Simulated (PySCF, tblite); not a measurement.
# C₃H₆Br radical: geometry, infrared bands and EPR parameters

What infrared bands and EPR parameters should C₃H₆Br radical (`C[CH]CBr`) show?

The runs use tblite 0.8.0 and PySCF 2.14.0, with density-fitted response routines of our own; the level of theory stands in each step. All values are computed, except where a source is named. Atoms count from 0, in the outputs and in this text.

### Step 1. The molecule as given

10 atoms, charge 0, multiplicity 2; geometry from: force field or distance geometry start.

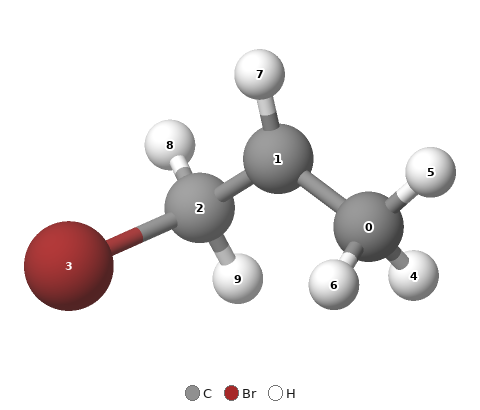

As it starts; carbon grey, bromine red, hydrogen white, atoms numbered.

### Step 2. Geometry optimisation with GFN2-xTB

Job settings and geometry (Å):

```
{"job": {"kind": "relax", "xc": "GFN2-xTB", "basis": "xTB"}, "charge": 0, "multiplicity": 2}
C     -1.277800    -0.255400    -0.204500
C     -0.002600    -0.287800     0.528200
C      1.270600     0.130500    -0.117100
Br     1.529600     2.027900     0.237500
H     -1.178100    -0.684700    -1.195800
H     -2.048600    -0.833800     0.329100
H     -1.645300     0.779300    -0.299500
H      0.003000    -0.475900     1.610400
H      2.127500    -0.402400     0.290000
H      1.230500     0.006900    -1.200900
```

The run is started by

```bash
OMP_NUM_THREADS=1 python probes_run.py task.json out
```

One launch serves the whole session: the jobs run in the order shown.

What it wrote:

```text
step      E/eV     max force
  0    -367.02174    1.902
  1    -367.09659    1.228
  2    -367.17538    0.745
  3    -367.22853    0.623
  4    -367.28621    0.549
  5    -367.32451    0.611
  6    -367.33751    0.532
  7    -367.35117    0.280
  8    -367.35963    0.291
  9    -367.36505    0.219
 10    -367.36989    0.213
 11    -367.37305    0.173
 12    -367.37524    0.123
 13    -367.37708    0.125
 14    -367.37852    0.110
 15    -367.37938    0.081
 16    -367.37990    0.065
 17    -367.38036    0.060
 18    -367.38091    0.084
 19    -367.38157    0.095
 20    -367.38231    0.097
 21    -367.38314    0.122
 22    -367.38421    0.122
 23    -367.38557    0.107
 24    -367.38677    0.096
 25    -367.38746    0.058
 26    -367.38787    0.056
 27    -367.38828    0.077
 28    -367.38904    0.101
 29    -367.39028    0.128
 30    -367.39168    0.115
 31    -367.39273    0.077
 32    -367.39346    0.092
 33    -367.39424    0.108
 34    -367.39540    0.092
 35    -367.39673    0.099
 36    -367.39783    0.087
 37    -367.39860    0.103
 38    -367.39928    0.113
 39    -367.39984    0.082
 40    -367.40016    0.040
 41    -367.40032    0.041
 42    -367.40047    0.041
 43    -367.40064    0.039
 44    -367.40092    0.030
 45    -367.40105    0.035
 46    -367.40122    0.036
 47    -367.40145    0.053
 48    -367.40184    0.068
 49    -367.40246    0.078
 50    -367.40347    0.096
 51    -367.40482    0.112
 52    -367.40626    0.096
 53    -367.40742    0.076
 54    -367.40806    0.068
 55    -367.40818    0.091
 56    -367.40864    0.066
 57    -367.40888    0.039
 58    -367.40921    0.023
 59    -367.40932    0.021
 60    -367.40938    0.023
 61    -367.40944    0.022
 62    -367.40951    0.016
 63    -367.40956    0.019
 64    -367.40959    0.011
 65    -367.40961    0.017
 66    -367.40963    0.011
 67    -367.40964    0.009
```

Along the way: (not every step is listed)

```
step  energy from step 0 (eV)  largest force (eV/Å)
   0                   0.0000                1.9020
   1                  -0.0748                1.2283
   2                  -0.1536                0.7445
   3                  -0.2068                0.6226
   4                  -0.2645                0.5486
   5                  -0.3028                0.6113
   6                  -0.3158                0.5322
   7                  -0.3294                0.2803
   8                  -0.3379                0.2911
  13                  -0.3553                0.1247
  18                  -0.3592                0.0839
  23                  -0.3638                0.1074
  28                  -0.3673                0.1014
  33                  -0.3725                0.1079
  38                  -0.3775                0.1130
  43                  -0.3789                0.0387
  48                  -0.3801                0.0676
  53                  -0.3857                0.0761
  58                  -0.3875                0.0229
  62                  -0.3878                0.0160
  63                  -0.3878                0.0191
  64                  -0.3878                0.0115
  65                  -0.3879                0.0172
  66                  -0.3879                0.0108
  67                  -0.3879                0.0094
```

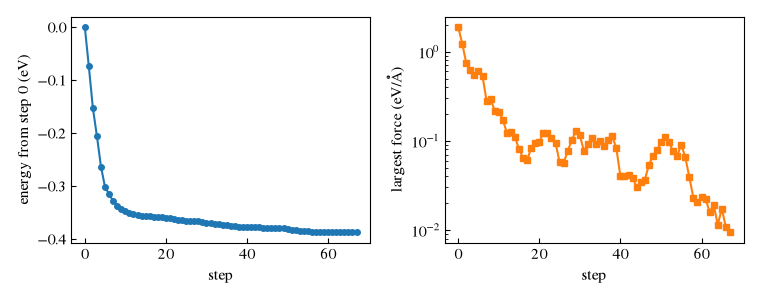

Energy and largest force along the relaxation.

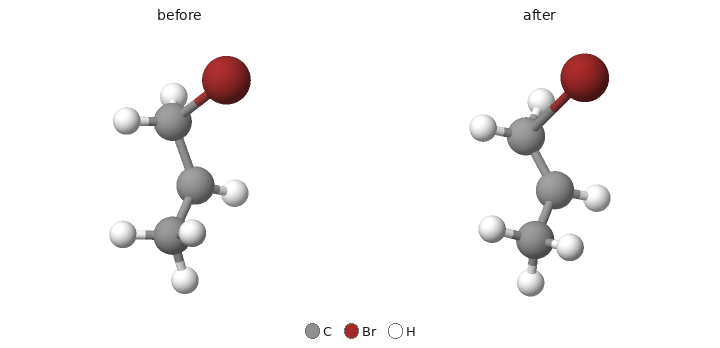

Before and after, at one scale.

Distances of close pairs at the start and the end, largest changes first:

```
  bond  before (Å)  after (Å)  change (Å)
C2–Br3       1.948      2.723      +0.775
 C1–C2       1.487      1.343      -0.144
 C1–H7       1.098      1.082      -0.016
 C2–H9       1.092      1.078      -0.014
 C2–H8       1.088      1.076      -0.012
 C0–H5       1.102      1.090      -0.011
 C0–H6       1.102      1.091      -0.011
 C0–C1       1.471      1.479      +0.008
```

The next job starts from the end point, and lists it.

### Step 3. Vibrational analysis with GFN2-xTB

Job settings and geometry (Å):

```
{"job": {"kind": "ir", "xc": "GFN2-xTB", "basis": "xTB"}, "charge": 0, "multiplicity": 2}
C     -1.278144    -0.212159    -0.189629
C      0.019620    -0.328967     0.511128
C      1.214898    -0.283886    -0.100141
Br     1.517023     2.421288    -0.046536
H     -1.148296    -0.173910    -1.267964
H     -1.926699    -1.048663     0.071350
H     -1.786033     0.696401     0.137907
H     -0.027011    -0.406704     1.589702
H      2.134395    -0.404340     0.446530
H      1.289131    -0.254406    -1.174876
```

What it wrote:

```text
mode    cm-1     km/mol
  1      67.6      0.39
  2     102.3     17.91
  3     118.1      0.37
  4     183.8      0.30
  5     423.6      0.75
  6     641.8      4.00
  7     902.5      6.63
  8     931.1      2.24
  9     960.5     30.06
 10     974.5     24.92
 11    1008.8      0.34
 12    1175.3      6.69
 13    1273.1      1.99
 14    1376.0      7.06
 15    1393.4     54.41
 16    1447.2      6.73
 17    1460.8     33.67
 18    1612.1    148.92
 19    2986.2     11.83
 20    3007.2      3.51
 21    3048.4      6.11
 22    3064.5     23.49
 23    3100.4      7.31
 24    3136.0      8.52
```

Which atoms move in the most intense modes:

```
cm⁻¹  km/mol                               atoms
 102    17.9          C2 57 %, Br3 16 %, C1 11 %
 960    30.1                    H9 52 %, H7 18 %
 974    24.9  C0 32 %, H5 16 %, H6 15 %, C2 12 %
1393    54.4  H8 21 %, H6 18 %, H5 18 %, H9 16 %
1461    33.7           H5 32 %, H6 31 %, H4 23 %
1612   148.9                    C1 50 %, C2 36 %
2986    11.8                    H6 68 %, H5 24 %
3064    23.5                    H7 72 %, H4 18 %
```

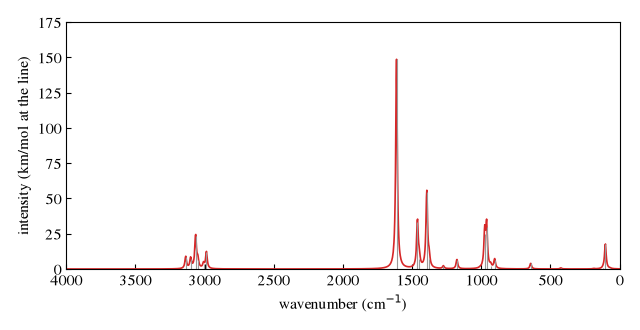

The infrared spectrum from these modes, unscaled. Lines are broadened to a width of 14 cm⁻¹ (Lorentzian).

The optimised geometry no longer has the bonds of the starting formula, so what follows describes that rearranged structure.

### Step 4. g tensor and hyperfine couplings: B3LYP/def2-TZVP-core+pcH-1

The job, as its differences from that of step 3:

```diff
@@ -1,2 +1,2 @@
-{"job": {"kind": "ir", "xc": "GFN2-xTB", "basis": "xTB"}, "charge": 0, "multiplicity": 2}
+{"job": {"kind": "epr", "basis": "pcH-1"}, "charge": 0, "multiplicity": 2}
 C     -1.278144    -0.212159    -0.189629
```

Method: UKS B3LYP, def2-TZVP-core on Br, pcH-1 on C H, non-relativistic, mean-field spin-orbit, GIAO.

What it wrote:

```text
UKS, coarse grid
  cycle   1  E = -2692.04439185  |g| = 1.55e+00
  cycle   2  E = -2692.06998480  |g| = 4.57e-01
  cycle   3  E = -2692.08675607  |g| = 1.97e-01
  cycle   4  E = -2692.09721145  |g| = 8.36e-02
  cycle   5  E = -2692.10043769  |g| = 1.40e-02
  cycle   6  E = -2692.10053624  |g| = 7.05e-03
  cycle   7  E = -2692.10057162  |g| = 1.37e-03
  cycle   8  E = -2692.10057399  |g| = 9.29e-04
UKS, final grid
  cycle   1  E = -2692.10056237  |g| = 4.84e-04
  cycle   2  E = -2692.10056231  |g| = 7.34e-04
  cycle   3  E = -2692.10056257  |g| = 1.05e-04
  cycle   4  E = -2692.10056259  |g| = 8.39e-05
  cycle   5  E = -2692.10056261  |g| = 3.15e-05
  cycle   6  E = -2692.10056261  |g| = 1.95e-05
E = -2692.10056261 Eh   <S^2> = 0.7570 (exact 0.7500)
g shifts (ppm)      1          2          3
  rmc          -271       -271       -271
  gc            -38         92         85
  oz_so           5     358466     409887
  total        -302     358287     409702
hyperfine (MHz)  atom isotope    a_iso     a_fc   dipolar eigenvalues
    0   13C      -9.78      -9.78     -1.31      0.22      1.09
    1   13C      23.90      23.90    -26.65    -25.92     52.58
    2   13C      24.46      24.46     -6.94     -4.31     11.25
    3  79Br      26.87      26.87   -542.24   -542.13   1084.37
    4    1H       0.91       0.91     -2.45     -0.96      3.41
    5    1H      31.92      31.92     -2.32     -1.57      3.89
    6    1H      41.10      41.10     -2.38     -1.16      3.55
    7    1H     -18.84     -18.84    -12.53     -1.32     13.85
    8    1H       3.37       3.37     -6.22     -1.33      7.55
    9    1H       4.66       4.66     -6.16     -1.43      7.59
```

Run time: 59 s. Hardware: 1 thread of Arm Neoverse V2, shared host; peak memory 0.88 GiB.

Principal g values 2.00202, 2.36061, 2.41202; g(iso) = 2.25822, against 2.00232 for a free electron. They are not to be trusted: the run shows nearly degenerate orbitals, where second-order g theory doesn't apply.

Hyperfine couplings, nucleus by nucleus at this fixed geometry (no averaging over rotations):

```
nuclei  isotope  a(iso) (MHz)  a(iso) (G, at g = 2.0023)  largest dipolar term (MHz)
    H6       1H          41.1                       14.7                         3.5
    H5       1H          31.9                       11.4                         3.9
   Br3     79Br          26.9                        9.6                      1084.4
    C2      13C          24.5                        8.7                        11.3
    C1      13C          23.9                        8.5                        52.6
    H7       1H         -18.8                       -6.7                        13.8
    C0      13C          -9.8                       -3.5                        -1.3
    H9       1H           4.7                        1.7                         7.6
    H8       1H           3.4                        1.2                         7.5
    H4       1H           0.9                        0.3                         3.4
```

Mulliken spin populations:

```
atom  value (e)
  C0      -0.02
  C1       0.31
  C2       0.00
 Br3       0.70
  H4       0.00
  H5       0.01
  H6       0.02
  H7      -0.01
  H8       0.00
  H9       0.00
```

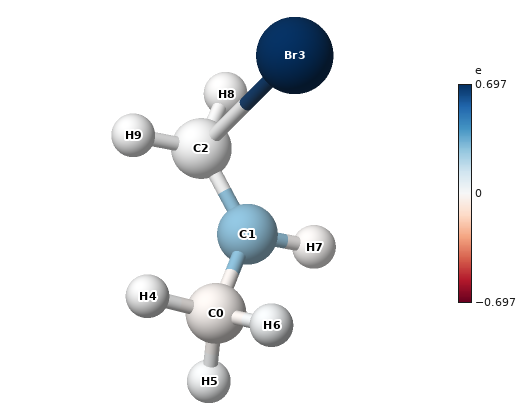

Mulliken spin populations, as colours on the atoms.

The fields below are evaluated on a grid from the run's orbitals.

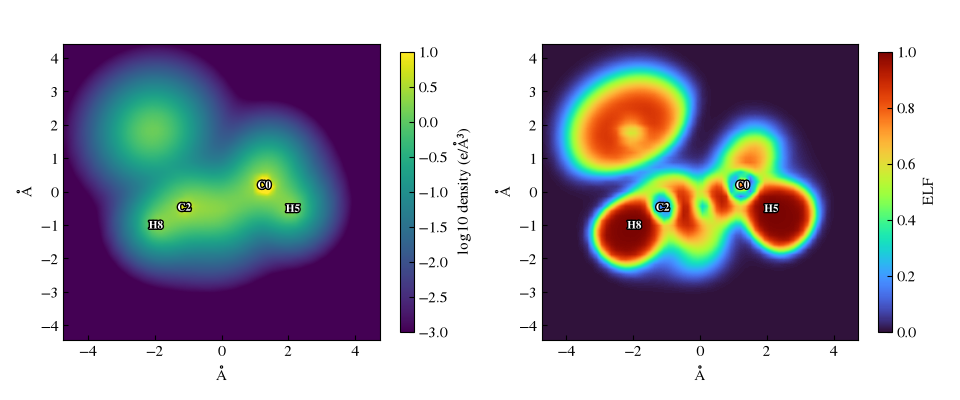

Density (left) and ELF (right) in a plane through or near 4 of the atoms.

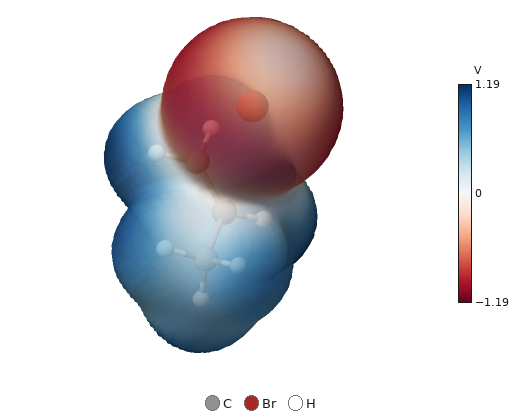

The potential that a unit positive charge feels on the 0.002 e/bohr³ surface, from -1.00 V near Br3 to 1.19 V near H7.

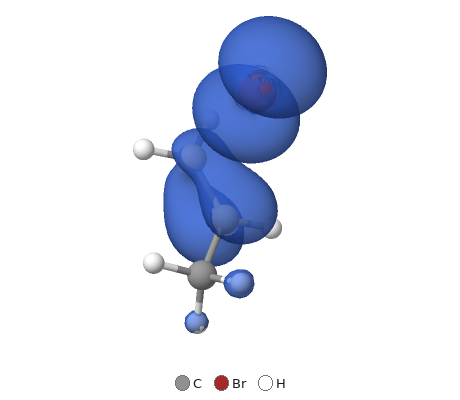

Spin density at ±0.02 e/Å³ (alpha excess blue, beta excess red).

### Step 5. Summary of results

| quantity | value |
| --- | --- |
| strongest single infrared mode (GFN2-xTB) | 1612 cm⁻¹, 149 km/mol |
| zero-point energy (GFN2-xTB) | 49.2 kcal/mol |
| g(iso) (B3LYP) | 2.25822 |
| ⟨S²⟩ | 0.757 (exact 0.75) |
| largest a(iso) | 1H on H6, 41.1 MHz |
| potential on the surface of density 0.002 e/bohr³, 1st and 99th percentile | -1.00 V and 1.19 V |
| property runs in this session | 1, of which 0 failed and 1 gave unsound results |

**Reading.** The optimisation took 67 steps and gained 0.388 eV; among the close pairs (by a distance rule), C2–Br3 changed most, from 1.948 to 2.723 Å. The frame itself reshapes: C2···Br3 goes from 1.95 to 2.72 Å. All 24 modes are real, so the xTB geometry is a minimum. The strongest single mode, at 1612 cm⁻¹, moves mainly C1 and C2. Unscaled tight-binding wavenumbers are off by several per cent, some by more. Its intensities can rank the bands wrongly. The structure rearranged or came apart on optimisation; the results belong to the end geometry, not to the formula as drawn. The largest share of the spin, 0.70 e, sits on Br3. The isotropic g lies 255.9 ppt above the free-electron value. These values are not to be trusted: the run shows nearly degenerate orbitals, where second-order g theory doesn't apply. The hyperfine terms hold no scalar relativity, which the heavier nuclei need. Their spin-orbit part is missing too, as the state is near-degenerate. The conformer search found further structures of the same energy, which may be mirror or relabelled copies of this one.
